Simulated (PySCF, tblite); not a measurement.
# CH12SeSi4: geometry, infrared bands and NMR shifts

What infrared bands and NMR shifts should CH12SeSi4 (`C[Si]([SiH3])([SiH3])[Se][SiH3]`) show?

Programs: tblite 0.8.0 and PySCF 2.14.0, with density-fitted response routines of our own. Each step states its level of theory. These are calculated values for one molecule in the gas phase, unless marked as measured. Atoms count from 0, in the outputs and in this text.

**1. The starting structure**

18 atoms, charge 0, multiplicity 1; geometry from: force field or distance geometry start.

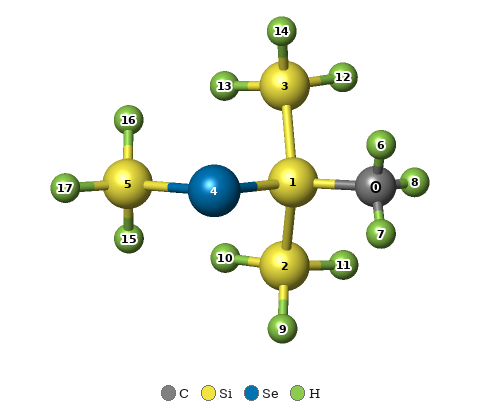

As it starts; carbon grey, silicon yellow, selenium blue, hydrogen green, atoms numbered.

**2. Geometry optimisation with GFN2-xTB**

What the job is given:

```
{"job": {"kind": "relax", "xc": "GFN2-xTB", "basis": "xTB"}, "charge": 0, "multiplicity": 1}
C     -1.576600     0.363500    -1.930800
Si    -0.366100     0.133100    -0.551700
Si    -0.155200    -2.066700    -0.150100
Si    -1.167400     1.149200     1.271000
Se     1.635100     1.040800    -1.181600
Si     2.695900     0.503700     0.756500
H     -1.707600     1.453300    -2.135700
H     -1.204800    -0.135500    -2.838800
H     -2.558200    -0.072600    -1.638100
H      0.508900    -2.701500    -1.287500
H      0.602500    -2.287000     1.076800
H     -1.509600    -2.645300     0.011900
H     -2.554700     0.697100     1.512800
H     -0.350100     0.783200     2.448100
H     -1.146800     2.606200     1.079100
H      2.706400    -0.951000     0.961700
H      2.048000     1.168600     1.899500
H      4.091400     0.967100     0.685200
```

On the command line:

```sh
$ OMP_NUM_THREADS=1 python probes_run.py task.json out
```

This one command runs all jobs of the session in turn.

Output:

```text
step      E/eV     max force
  0    -499.69274    1.562
  1    -499.80007    0.891
  2    -499.86780    0.471
  3    -499.90139    0.468
  4    -499.96171    0.473
  5    -499.99478    0.448
  6    -500.01817    0.424
  7    -500.03947    0.427
  8    -500.06191    0.327
  9    -500.08354    0.378
 10    -500.10029    0.254
 11    -500.10823    0.219
 12    -500.11195    0.213
 13    -500.11621    0.155
 14    -500.12126    0.173
 15    -500.12608    0.161
 16    -500.13026    0.165
 17    -500.13480    0.217
 18    -500.13941    0.197
 19    -500.14283    0.124
 20    -500.14524    0.143
 21    -500.14766    0.154
 22    -500.15128    0.204
 23    -500.15662    0.250
 24    -500.16250    0.197
 25    -500.16670    0.141
 26    -500.16875    0.103
 27    -500.17020    0.088
 28    -500.17200    0.106
 29    -500.17421    0.144
 30    -500.17667    0.148
 31    -500.17872    0.117
 32    -500.18006    0.074
 33    -500.18075    0.055
 34    -500.18112    0.058
 35    -500.18145    0.047
 36    -500.18175    0.032
 37    -500.18197    0.032
 38    -500.18213    0.033
 39    -500.18228    0.029
 40    -500.18244    0.023
 41    -500.18258    0.022
 42    -500.18267    0.024
 43    -500.18273    0.019
 44    -500.18280    0.019
 45    -500.18287    0.023
 46    -500.18295    0.027
 47    -500.18302    0.033
 48    -500.18310    0.029
 49    -500.18318    0.017
 50    -500.18324    0.020
 51    -500.18328    0.021
 52    -500.18333    0.021
 53    -500.18341    0.022
 54    -500.18353    0.028
 55    -500.18366    0.027
 56    -500.18374    0.019
 57    -500.18380    0.017
 58    -500.18386    0.019
 59    -500.18393    0.022
 60    -500.18400    0.017
 61    -500.18404    0.017
 62    -500.18407    0.015
 63    -500.18409    0.010
```

Relaxation path: (not every step is listed)

| step | energy from step 0 (eV) | largest force (eV/Å) |
| --- | --- | --- |
| 0 | 0.0000 | 1.5620 |
| 1 | -0.1073 | 0.8905 |
| 2 | -0.1751 | 0.4709 |
| 3 | -0.2086 | 0.4683 |
| 4 | -0.2690 | 0.4728 |
| 5 | -0.3020 | 0.4480 |
| 6 | -0.3254 | 0.4239 |
| 7 | -0.3467 | 0.4272 |
| 8 | -0.3692 | 0.3270 |
| 13 | -0.4235 | 0.1547 |
| 18 | -0.4467 | 0.1972 |
| 23 | -0.4639 | 0.2505 |
| 28 | -0.4793 | 0.1062 |
| 33 | -0.4880 | 0.0553 |
| 38 | -0.4894 | 0.0326 |
| 43 | -0.4900 | 0.0187 |
| 48 | -0.4904 | 0.0288 |
| 53 | -0.4907 | 0.0220 |
| 58 | -0.4911 | 0.0185 |
| 59 | -0.4912 | 0.0217 |
| 60 | -0.4913 | 0.0173 |
| 61 | -0.4913 | 0.0169 |
| 62 | -0.4913 | 0.0147 |
| 63 | -0.4914 | 0.0102 |

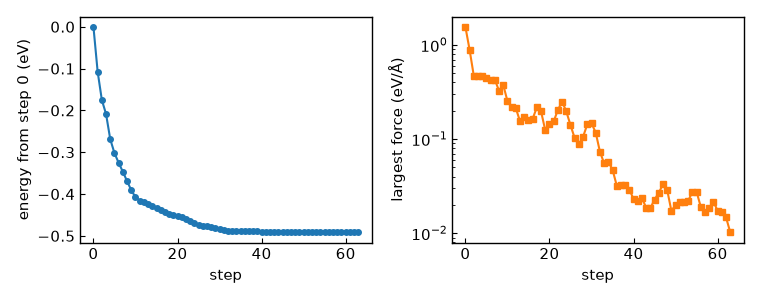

Energy and largest force along the relaxation.

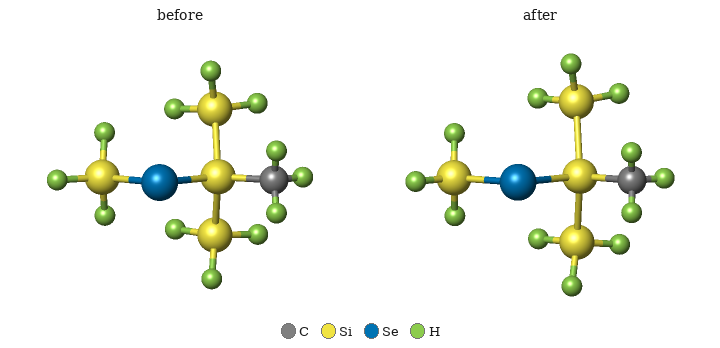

The geometry before (left) and after (right).

Close pairs (by a distance rule), those that changed most:

| bond | before (Å) | after (Å) | change (Å) |
| --- | --- | --- | --- |
| Si1–Si3 | 2.235 | 2.350 | +0.114 |
| Si1–Se4 | 2.286 | 2.398 | +0.112 |
| Si1–Si2 | 2.246 | 2.349 | +0.103 |
| C0–Si1 | 1.849 | 1.914 | +0.065 |
| C0–H6 | 1.117 | 1.087 | -0.029 |
| C0–H8 | 1.113 | 1.086 | -0.027 |
| Se4–Si5 | 2.274 | 2.252 | -0.022 |
| Si5–H17 | 1.472 | 1.453 | -0.019 |

The next job starts from the end point, and lists it.

**3. Infrared spectrum with GFN2-xTB**

What the job is given:

```
{"job": {"kind": "ir", "xc": "GFN2-xTB", "basis": "xTB"}, "charge": 0, "multiplicity": 1}
C     -1.543539     0.399687    -1.976315
Si    -0.517874     0.018789    -0.405839
Si    -0.213932    -2.301183    -0.196769
Si    -1.332200     1.279970     1.401888
Se     1.591151     0.963458    -1.046696
Si     2.904836     0.578169     0.741477
H     -1.582936     1.469533    -2.165520
H     -1.100566    -0.066632    -2.852825
H     -2.561739     0.035027    -1.875947
H      0.496759    -2.939114    -1.306620
H      0.517175    -2.627413     1.032141
H     -1.531287    -2.933849    -0.093726
H     -2.733692     0.916508     1.626351
H     -0.602541     0.963935     2.634147
H     -1.275777     2.732325     1.224362
H      2.965642    -0.862926     0.966102
H      2.314233     1.243787     1.898609
H      4.197527     1.136246     0.383522
```

Output:

```text
mode    cm-1     km/mol
  1      -5.3      1.98
  2      32.8      0.12
  3      42.0      0.15
  4      70.1      0.74
  5      72.3      1.66
  6      80.1      0.61
  7      88.4      1.26
  8     112.9      3.17
  9     113.1      0.54
 10     139.3     11.49
 11     142.7      1.78
 12     242.7     57.74
 13     363.6     28.88
 14     386.3     22.10
 15     387.2      2.31
 16     420.6      0.00
 17     435.6     20.29
 18     444.9     10.00
 19     476.5      1.58
 20     525.7     34.32
 21     538.0     39.88
 22     715.2     10.63
 23     731.3    882.98
 24     747.3    471.86
 25     766.3    447.05
 26     778.0    191.44
 27     786.3    155.35
 28     791.1      3.60
 29     804.1      3.39
 30     804.4      0.10
 31     806.1     10.40
 32     806.5    560.29
 33     814.9    308.39
 34    1354.9     13.48
 35    1467.8      0.55
 36    1471.7      0.82
 37    2219.4     25.72
 38    2227.9    358.69
 39    2234.4      3.25
 40    2241.5    399.69
 41    2247.7    388.64
 42    2248.9    192.68
 43    2279.3    297.04
 44    2284.7    216.92
 45    2348.1    235.22
 46    3024.3     12.80
 47    3027.7     10.60
 48    3034.6     26.56
```

The strongest bands and the atoms that carry them (share of the mass-weighted mode):

| cm⁻¹ | km/mol | atoms |
| --- | --- | --- |
| 731 | 883.0 | H10 15 %, H13 15 %, H9 13 %, H14 13 % |
| 747 | 471.9 | H17 24 %, H15 19 %, H16 19 % |
| 766 | 447.1 | H17 51 %, H16 17 %, H15 16 % |
| 806 | 560.3 | H11 23 %, H12 20 %, H10 18 %, H13 15 % |
| 815 | 308.4 | H14 25 %, H9 24 %, H13 15 %, H10 15 % |
| 2228 | 358.7 | H13 54 %, H10 41 % |
| 2242 | 399.7 | H11 44 %, H12 34 %, H14 10 % |
| 2248 | 388.6 | H14 53 %, H9 26 %, H11 10 % |

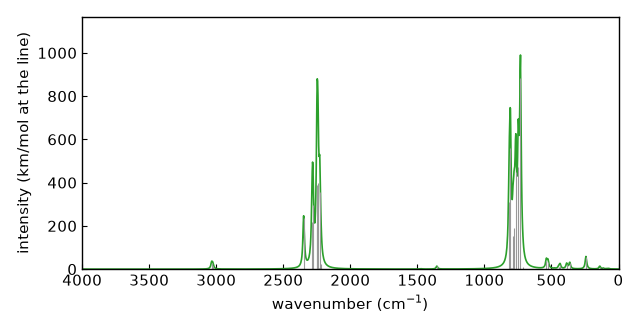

The infrared spectrum from these modes, unscaled. Lines are broadened to a width of 14 cm⁻¹ (Lorentzian).

**4. Shielding tensors: PBE0/pcSseg-1**

Same as in step 3 but for these lines:

```diff
@@ -1,2 +1,2 @@
-{"job": {"kind": "ir", "xc": "GFN2-xTB", "basis": "xTB"}, "charge": 0, "multiplicity": 1}
+{"job": {"kind": "nmr", "xc": "PBE0", "basis": "pcSseg-1"}, "charge": 0, "multiplicity": 1}
 C     -1.543539     0.399687    -1.976315
```

Method: GIAO PBE0/pcSseg-1 NMR shielding, non-relativistic, gas phase.

Output:

```text
coarse grid: 67824 points
cycle   1  E = -3603.7184228043  dE = -1.085e+00  |g| = 7.193e-01  |ddm| = 3.866e+00
cycle   2  E = -3603.7122076349  dE =  6.215e-03  |g| = 4.813e-01  |ddm| = 8.311e-01
cycle   3  E = -3603.7543952565  dE = -4.219e-02  |g| = 1.633e-01  |ddm| = 6.415e-01
cycle   4  E = -3603.7620533877  dE = -7.658e-03  |g| = 3.269e-02  |ddm| = 2.058e-01
cycle   5  E = -3603.7621600701  dE = -1.067e-04  |g| = 4.599e-03  |ddm| = 2.886e-02
cycle   6  E = -3603.7621634524  dE = -3.382e-06  |g| = 1.650e-03  |ddm| = 8.944e-03
final grid: 136456 points
cycle   7  E = -3603.7621641810  dE =  3.893e-07  |g| = 2.310e-03  |ddm| = 6.605e-03
cycle   8  E = -3603.7621632999  dE =  8.811e-07  |g| = 3.222e-03  |ddm| = 7.714e-03
cycle   9  E = -3603.7621654832  dE = -2.183e-06  |g| = 1.484e-04  |ddm| = 4.155e-03
cycle  10  E = -3603.7621654903  dE = -7.078e-09  |g| = 3.328e-05  |ddm| = 2.543e-04
cycle  11  E = -3603.7621654907  dE = -3.783e-10  |g| = 1.783e-06  |ddm| = 5.454e-05
converged SCF energy = -3603.7621654907

GIAO shielding tensors (ppm)
atom      isotropic    diamagn.    paramagn.     s11        s22        s33       span
  0 C      184.424     253.043     -68.619    175.044    186.019    192.210     17.166
  1 Si     361.737     881.165    -519.429    329.782    353.427    402.002     72.220
  2 Si     456.848     881.015    -424.167    421.830    468.273    480.441     58.612
  3 Si     456.789     881.016    -424.227    421.738    468.172    480.458     58.720
  4 Se    2312.772    3005.156    -692.384   2121.185   2223.960   2593.172    471.987
  5 Si     416.686     880.600    -463.914    385.410    407.748    456.899     71.489
  6 H       30.806      30.946      -0.140     26.108     28.878     37.431     11.323
  7 H       30.807      30.947      -0.140     26.106     28.886     37.427     11.321
  8 H       31.157      30.412       0.745     26.309     27.704     39.458     13.149
  9 H       28.024      29.682      -1.658     24.523     26.204     33.346      8.823
 10 H       27.870      30.088      -2.218     24.105     26.598     32.906      8.801
 11 H       28.133      29.660      -1.527     24.270     25.783     34.345     10.074
 12 H       28.130      29.660      -1.529     24.269     25.781     34.341     10.072
 13 H       27.872      30.096      -2.224     24.108     26.602     32.906      8.799
 14 H       28.022      29.685      -1.662     24.524     26.200     33.342      8.818
 15 H       26.947      30.005      -3.058     22.069     25.694     33.080     11.011
 16 H       26.947      29.998      -3.051     22.071     25.681     33.089     11.018
 17 H       27.149      28.985      -1.835     22.736     24.373     34.339     11.603
```

Wall time 4.3 min (1 thread of Intel Xeon at 2.50GHz, shared host); peak memory 1.1 GiB.

Shifts follow as δ = σ(reference) − σ, with reference shieldings (ppm) from runs at the same level and on the same kind of geometry: ¹H TMS 31.72, ¹³C TMS 186.9, ²⁹Si TMS 349.2, ⁷⁷Se Me2Se 1758. The references are single molecules in the gas phase. Atoms listed in one row are averaged.

| atoms | environment | σ (ppm) | δ (ppm) |
| --- | --- | --- | --- |
| C0 | methyl carbon bonded to Si | 184.4 | 2.5 |
| H15, H16, H17 | hydrogen on a silicon bonded to Se | 27.01 | 4.70 |
| H9, H10, H11, H12, H13, H14 | hydrogen on a silicon bonded to Si | 28.01 | 3.71 |
| H6, H7, H8 | hydrogen on a methyl carbon bonded to Si | 30.92 | 0.79 |
| Si1 | silicon bonded to C, Se, 2 Si | 361.7 | -12.6 |
| Si5 | silicon bonded to Se, 3 H | 416.7 | -67.5 |
| Si2, Si3 | silicon bonded to Si, 3 H | 456.8 | -107.7 |
| Se4 | selenium bonded to 2 Si | 2313 | -554 |

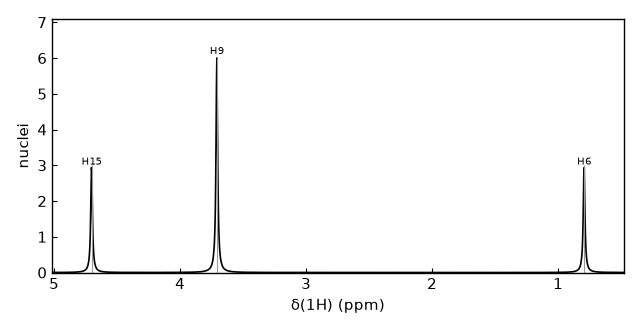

¹H lines at the computed shifts, without couplings. Lines are broadened to a width of 0.02 ppm (Lorentzian).

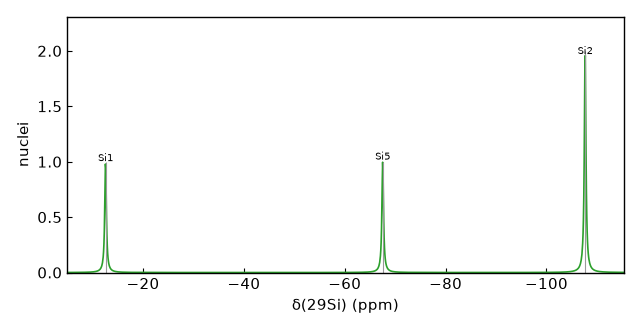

²⁹Si lines at the computed shifts, without couplings. Lines are broadened to a width of 0.38 ppm (Lorentzian).

The run also stored atomic charges by several schemes (e):

| atoms | Mulliken | IAO | Hirshfeld | ESP fit |
| --- | --- | --- | --- | --- |
| C0 | -0.58 | -0.68 | -0.21 | -0.50 |
| Si1 | 0.16 | 0.37 | 0.19 | 0.26 |
| Si2, Si3 | 0.29 | 0.30 | 0.21 | 0.16 |
| Se4 | -0.59 | -0.36 | -0.15 | -0.31 |
| Si5 | 0.51 | 0.49 | 0.26 | 0.22 |

IAO charges:

C0 -0.68; Si1 0.37; Si2 0.30; Si3 0.30; Se4 -0.36; Si5 0.49; H6 0.16; H7 0.16; H8 0.16; H9 -0.08; H10 -0.10; H11 -0.10; H12 -0.10; H13 -0.10; H14 -0.08; H15 -0.12; H16 -0.12; H17 -0.10

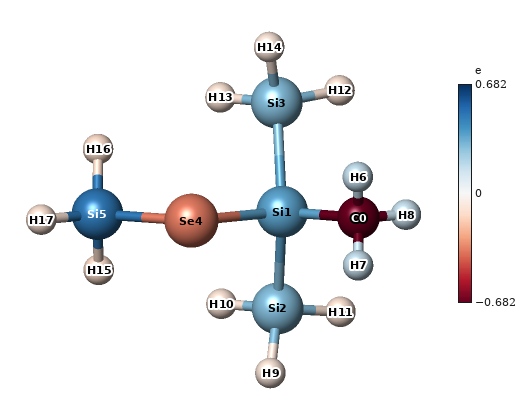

IAO charges, as colours on the atoms.

Mayer bond orders: C0–Si1 0.96, Si1–Si2 0.87, Si1–Si3 0.87, Si1–Se4 0.88, Se4–Si5 0.96.

Orbitals, density, ELF and potential are computed afterwards from the orbital file.

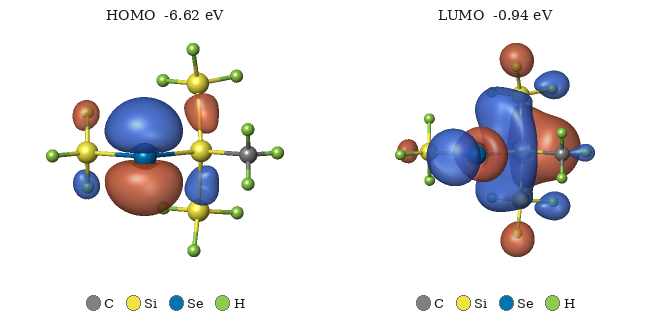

PBE0/pcSseg-1 orbitals near the gap, drawn at the value that encloses 70 % of each; the two colours are the two signs.

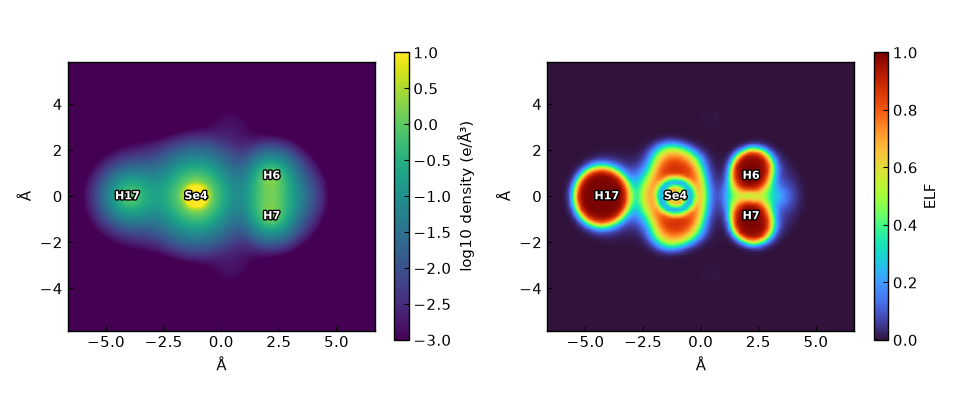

Density (left) and ELF (right) in a plane through or near 4 of the atoms.

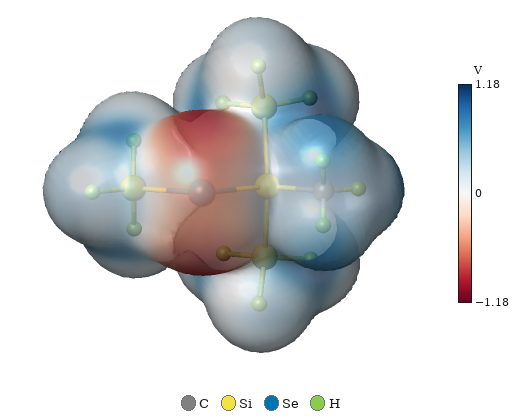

The potential that a unit positive charge feels on the 0.002 e/bohr³ surface, from -0.85 V near Se4 to 1.18 V near Si1.

**5. What came out**

| quantity | value |
| --- | --- |
| strongest single infrared mode (GFN2-xTB) | 731 cm⁻¹, 883 km/mol |
| zero-point energy (GFN2-xTB) | 68.9 kcal/mol |
| ¹³C shifts against TMS (PBE0/pcSseg-1) | 2.5 ppm |
| ¹H shifts against TMS (PBE0/pcSseg-1, means over atoms taken as alike) | 4.70, 3.71, 0.79 ppm |
| ²⁹Si shifts against TMS (PBE0/pcSseg-1, means over atoms taken as alike) | -12.6, -67.5, -107.7 ppm |
| ⁷⁷Se shifts against Me2Se (PBE0/pcSseg-1) | -554 ppm |
| surface potential, least and greatest | -0.85 V and 1.18 V |

In words: The optimisation took 63 steps and gained 0.491 eV; among the close pairs (by a distance rule), Si1–Si3 changed most, from 2.235 to 2.350 Å. The lowest mode is slightly imaginary (5i cm⁻¹), a soft motion within the noise of the Hessian, so the minimum is not strictly shown. The strongest single mode, at 731 cm⁻¹, has its largest shares on H10, H13, H9 and H14 (the list is cut at 4 atoms). Unscaled tight-binding wavenumbers are off by several per cent, some by more. Its intensities can rank the bands wrongly. At PBE0/pcSseg-1: The widest tensor belongs to Se4: span 472 ppm, with a paramagnetic part of -692 ppm. By nearest atom (PBE0/pcSseg-1), the HOMO sits on Se4 74 % and the LUMO on Si1 30 %; Se4 17 %. Spin-orbit coupling is left out, which matters for shieldings and couplings at and beside the heavy atoms.
